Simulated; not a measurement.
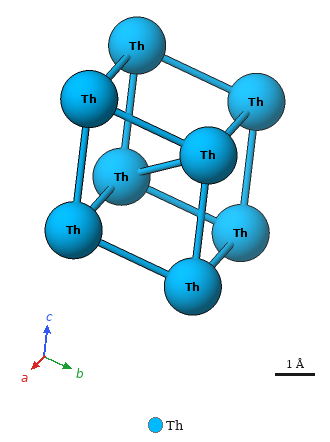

The structure as given in the input (ball-and-stick view of the cell of the calculation, seen at an oblique angle). Near neighbours in the crystal (not all of them lie inside the picture): Th has 8 Th at 3.46 to 3.53 Å.

**Field-gradient calculation of Th**

- system: Th (Fmmm, 1 atom in the cell)
- method: DFT, r2SCAN, PAW with the program's default frozen-core files, scalar-relativistic, no spin polarisation

The structure derives from a Materials Project entry. It belongs to a series of runs on one base structure; here: xy shear strain of -3 %, PAW files.

Input file
```yaml
crystal:
  lattice:
    - [-2.0488939432, 2.0488939432, 2.0186147224]
    - [2.0488939432, -2.0488939432, 2.0186147224]
    - [1.9883355016, 1.9883355016, -2.0186147224]
  atoms:
    - { symbol: Th, position: [0.0, 0.0, 0.0] }
kpoints:
  mp_grid: { grid: [13, 13, 13] }
scf:
  occupations: { method: fermi_dirac, width: 0.05 }
hamiltonian:
  xc: r2scan
  pseudopotentials: { kind: paw }
output:
  forces: true
  stress: true
  eigenvalues: true
  efg: { contact_densities: true }
```

Output
```
Th: output.efg is read without spin–orbit coupling, which moves field gradients at and beside such atoms by some per cent and up to a factor of two; PAW files take it under magnetization.noncollinear and magnetization.spin_orbit
Engine: dft, aarch64-unknown-linux-gnu
Pseudopotentials: kind: paw
Pseudopotential: Th, paw, valence charge 12, recommended cutoff 500 eV (meta_gga), Th.paw
Functional definition: r2SCAN
  parameter k0 = 0.174
  parameter k1 = 0.065
  parameter a1 = 4.9479
  exchange = r2scan_x(k0 = k0, k1 = k1, a1 = a1)
  correlation = r2scan_c
Crystal: 1 atoms, lattice volume = 32.894 Å³
Basis set: ecut = 500 eV, 847 PW (Γ), exchange–correlation on 108×108×108 points (64 copies of the dense FFT grid, shifted against one another)
Bands: 10, of which v1, the nominal top of the filled ones, is band 6 counted from 1 (5 counted from 0)
Symmetry: 8 space group operations
Space group: Fmmm (ITA 69), of the structure as read, at distance tolerance 3.2e-5 Å
k-points: 343 of 2197
Non-local potential: Th, projectors of the file, l = 0: 3, l = 1: 2, l = 2: 2, l = 3: 3
PAW form: soft (Blöchl's): semilocal exchange-correlation on the pseudo side does not see the compensation charge
PAW frozen core: Th, regenerated for the run's functional (the file was generated under x = pbe(κ = 0.804, μ = 0.2195149727645171), c = pbe(β = 0.06672455060314922))
PAW one-centre angular grid: Th, 974 points (default); XC on 160 Gauss nodes
Initial density: superposition of atomic densities (neutral atoms: chi_scale 0, normalization atom), corrected by the library's trained network
Initial wavefunctions: pseudopotential atomic-orbital guess
Functional: x = r2scan, c = r2scan; τ floored in thin density (d = 2e-4 eV/Å³)
SCF iter   1: F=—  HF=-13244.365911 eV  |F-HF|=—  |Δ(HF+E_count)|=         —  Δρ=8.16e-3  dr2=2.66e-2  dr2_τ=3.52e-3  ethr=1.77e-3  ⟨swp⟩=4.2  Hψ=18084  notcnv=0
preconditioner: auto → Kerker (q_TF=auto, 2.306 Å⁻¹)  [metal: Δε(μ)=0.004 eV  Ē_g=13.148 eV  σ=0.050 eV  W_gap=0.02  n_scr=12 (ndim 8)  ℏωp=20.5 eV  f_vac=0.000  D(μ)=1.45/eV (n_scr^D=12)]
SCF iter   2: F=—  HF=-13244.400492 eV  |F-HF|=—  |Δ(HF+E_count)|=   3.46e-2  Δρ=4.26e-3  dr2=7.23e-3  dr2_τ=4.69e-4  ethr=2.22e-4  ⟨swp⟩=2.1  Hψ=9018  notcnv=0
SCF iter   3: F=—  HF=-13244.399322 eV  |F-HF|=—  |Δ(HF+E_count)|=   1.17e-3  Δρ=9.05e-4  dr2=3.18e-4  dr2_τ=1.10e-5  ethr=6.03e-5  ⟨swp⟩=2.6  Hψ=6724  notcnv=0
SCF iter   4: F=—  HF=-13244.399526 eV  |F-HF|=—  |Δ(HF+E_count)|=   2.04e-4  Δρ=3.36e-4  dr2=3.25e-5  dr2_τ=1.24e-6  ethr=2.65e-6  ⟨swp⟩=2.9  Hψ=5865  notcnv=0
SCF iter   5: F=—  HF=-13244.399551 eV  |F-HF|=—  |Δ(HF+E_count)|=   2.46e-5  Δρ=1.24e-4  dr2=4.52e-6  dr2_τ=7.20e-8  ethr=2.71e-7  ⟨swp⟩=2.4  Hψ=4984  notcnv=0
SCF iter   6: F=—  HF=-13244.399557 eV  |F-HF|=—  |Δ(HF+E_count)|=   6.42e-6  Δρ=3.67e-5  dr2=3.68e-7  dr2_τ=3.08e-8  ethr=3.77e-8  ⟨swp⟩=2.5  Hψ=5527  notcnv=0
SCF iter   7: F=-13244.399558 eV  HF=-13244.399558 eV  |F-HF|=9.96e-9  |Δ(HF+E_count)|=   6.11e-7  Δρ=5.66e-6  dr2=8.98e-9  dr2_τ=5.87e-10  ethr=8.33e-10  ⟨swp⟩=6.4  Hψ=18890  notcnv=0
SCF 1 converged in 7 iterations: F = -13244.399558 eV  dr2 = 8.98e-9
  greatest PAW one-centre occupation: 0.974 electrons in one spin orbital (limit 2), on the Th atom at site 0 (counted from 0), in its partial waves of l = 0
SCF converged after 7 iterations
Free energy (F): -13244.399558 eV
Harris-Foulkes:  -13244.399558 eV  (|F-HF|=9.96e-9)
Internal energy: -13244.387578 eV  (E = F + TS)
E sigma→0 (E₀):  -13244.393568 eV
Entropy (-TS):   -0.011980 eV (-11.980 meV/atom)
Fermi energy:    15.319669 eV
--- Per-component energies (eV) ---
  E_band       = -10.961262
  E_kinetic    = 223.980241
  E_local      = -321.610981  (includes V_loc(G=0)·N_el)
  E_nonlocal   = 155.268482
  E_hartree    = 79.120254
  E_xc         = -372.104817
  E_vxc        = -195.309621  (∫ρ·V_xc dr)
  E_paw        = -12074.636548  (= ΣΔE_a)
  E_vpaw       = -41.757434  (= ΣTr[D̂ρ^β])
  E_aug_tail   = -0.000000  (compensation charges beyond the density's cutoff)
  E_vtau       = 10.228535  (kinetic-family band-sum trace: ∫τ·v_τ [+ j·A + Jᵃ·Aᵃ] dr)
  E_ewald      = -934.552008
  E_core_change = 0.147799  (= ΣΔE_core)
  E_smearing   = -0.011980  (= −TS)
  E_closure    = -0.000000  (closes the sum)
  Σ components = -13244.399558   (vs F -13244.399558, Δ=0.00e0)
--- Forces (eV/Å), atoms counted from 1 ---
  atom   1  Th     0.00000000     0.00000000     0.00000000
  max |Σ_I F_I| component: 3.08e-33 eV/Å
--- Stress (GPa, compression-positive) ---
       -0.942433       0.991065       0.000000
        0.991065      -0.942433       0.000000
        0.000000       0.000000      -0.875528
  P = ⅓ Tr σ = -0.9201 GPa (-9.201 kbar)
--- PAW observables at the nuclei: V_zz in 10²¹ V/m², potentials from the cell's mean, atoms counted from 1 ---
  atom   1  Th V_zz =    -6.152309   η = 0.9609   by run symmetry: allowed
            electrostatic potential = -20421.042483 V   contact ρ = 31062225.388709 e/Å³
--- Band table (eV; the first three rows and the last of 343) ---
  k-point 0: bands = ["-25.3357", "-1.7767", "-1.7106", "-1.6504", "10.4309", "16.5800", "16.5818", "16.5877", "16.5990", "16.7798"]
  k-point 1: bands = ["-25.3200", "-1.8285", "-1.7777", "-1.7623", "10.7291", "16.1506", "16.2496", "16.5574", "16.6959", "17.1070"]
  k-point 2: bands = ["-25.2762", "-2.2891", "-1.9023", "-1.7808", "11.4873", "15.6174", "15.7653", "16.5127", "16.9674", "17.3911"]
  k-point 342: bands = ["-24.9015", "-3.3875", "-3.2763", "-3.1879", "12.2674", "12.3570", "17.1093", "17.5073", "17.5811", "17.6462"]
```

Key numbers

```json
{"quantity": "outcome", "value": "converged"}
{"quantity": "space group (tolerance 0.01 Å)", "value": "Fmmm (69)"}
{"quantity": "electrons treated", "value": "12"}
{"quantity": "free energy", "value": "−13244.3996 eV"}
{"quantity": "Fermi energy", "value": "15.320 eV"}
{"quantity": "pressure", "value": "−0.92 GPa"}
{"quantity": "field gradient V_zz (10²¹ V/m²)", "value": "Th −6.15"}
{"quantity": "largest force (length of the vector)", "value": "under 0.001 eV/Å"}
{"quantity": "hardware", "value": "1 thread of an Arm (aarch64) CPU, shared host"}
{"quantity": "wall time", "value": "15 s"}
{"quantity": "peak memory", "value": "0.56 GiB"}
```

Notes

Warnings of the run: the field gradients leave out spin–orbit coupling. Spin–orbit coupling is left out, which matters for Th.
